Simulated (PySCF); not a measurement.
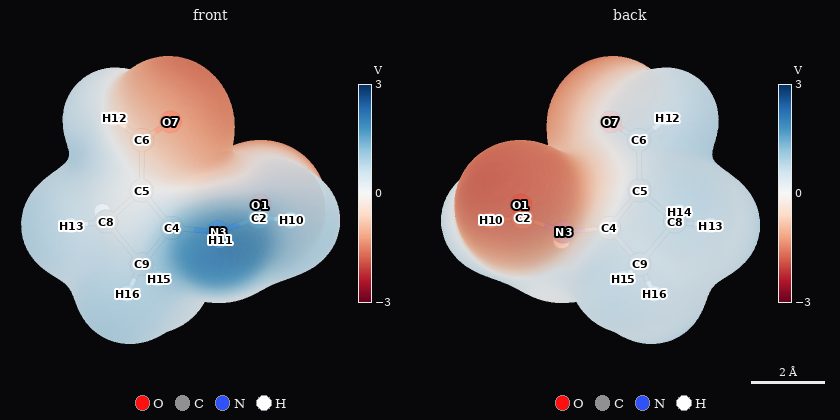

Figure. C₆H₇NO₂. The molecular electrostatic potential painted on the density surface at 0.001 e/bohr³, seen from the front and from behind; the colour scale runs from red (negative) to blue (positive).

Geometry: GFN2-xTB.

Level of theory: PBE0/pcSseg-1, SCF density, gas phase, non-relativistic in PySCF.

```xyz
16

O     1.9666    0.4988   -1.8190
C     2.2701    0.7904   -0.6952
N     1.5723    0.4496    0.4198
C     0.3174   -0.1631    0.3423
C    -0.9251    0.2793    0.0566
C    -1.4834    1.5924   -0.1957
O    -0.8976    2.6338   -0.0222
C    -1.5173   -1.1111    0.0948
C    -0.0860   -1.6098    0.4212
H     3.1892    1.3481   -0.4389
H     1.8848    0.7755    1.3226
H    -2.5295    1.5734   -0.5608
H    -2.2541   -1.2784    0.8774
H    -1.9080   -1.4601   -0.8577
H     0.3652   -2.2411   -0.3414
H     0.0353   -2.0777    1.3964
```

Q: Where is the surface potential most negative and most positive?

A: The most negative region (about −1.8 V, or −42 kcal/mol for a unit charge) lies over O1, the most positive (about +2.0 V, or +46 kcal/mol for a unit charge) over H11. O1 is a likely acceptor of a hydrogen bond.

The PBE0/pcSseg-1 NMR shielding run behind this (16 atoms in its input) took 33 s (wall time) on one thread of Arm Neoverse V1, with a peak memory of 0.84 GiB. The host was shared, so the time is rough.
